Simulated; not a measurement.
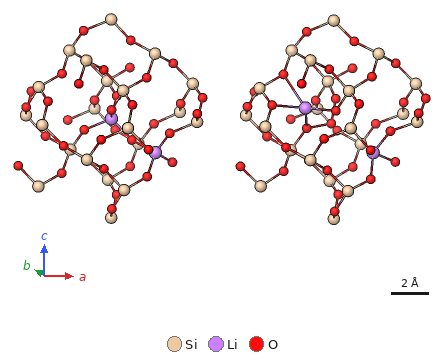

Two geometries of a defect cell of composition Si$_{22}$Li$_{2}$O$_{48}$, drawn at one scale. One is the start of a relaxation, the other its converged end. Style: ball-and-stick. Shown: the atoms within 5.8 Å of the atom that moves most (axes of the cell of the calculation, reduced to other axes (origin shifted)), slightly off an axis. Lengths and directions refer to the drawn axes.

Level of theory: DFT, PBEsol, PAW, plane waves. (plane-wave cutoff 420 eV; k-point mesh 1 × 1 × 1; mesh shifted by (0.25, 0.25, 0.25); no spin polarisation; atoms relaxed in a fixed cell; force threshold 0.03 eV/Å; at most 80 steps)

> Which one is relaxed?

The right one is the relaxed one. The energy falls by 8.208 eV per cell of the calculation in 32 accepted moves (34 points after the start). Largest force component: 2.9 eV/Å at the start, 0.029 eV/Å at the end. The line search rejected the trial step at point 32 of the run. 1 step only repeated the SCF at the same geometry. A Li atom moves most: 1.98 Å roughly along [−3 −3 1]. Largest moves by element: Li 1.98 Å, O 1.75 Å, Si 0.21 Å. The cell stays as it was. Among the contacts that change: Li–O 4.238 → 2.057 Å, Li–O 1.567 → 3.049 Å, Li–O 3.653 → 2.348 Å, O–O 2.648 → 1.378 Å. New bonds form, among them: Li–O (3.65 → 2.35 Å), Li–O (4.24 → 2.06 Å), O–O (2.65 → 1.38 Å), O–O (2.65 → 1.48 Å). Bonds break, among them: Li–O (1.57 → 3.05 Å), Li–O (1.60 → 2.68 Å), Li–O (1.63 → 2.75 Å). Among the angles between lasting bonds that change: Si–O–Li 146.2° → 123.8°, Si–O–Si 145.6° → 132.5°, Si–O–Li 143.6° → 131.3°.

Run time: the PBEsol relaxation behind this (72 atoms in its input) took 79 s on one NVIDIA H100 GPU, with 4 threads of AMD EPYC 7R13. The command was `dft run in.yaml --threads 4 --pin off --max-ram 58900MiB --runs-dir r --events-out ev --progress --plain --backend cuda --devices 0, --max-vram 37GiB`. The host was shared, and the program was a development build.
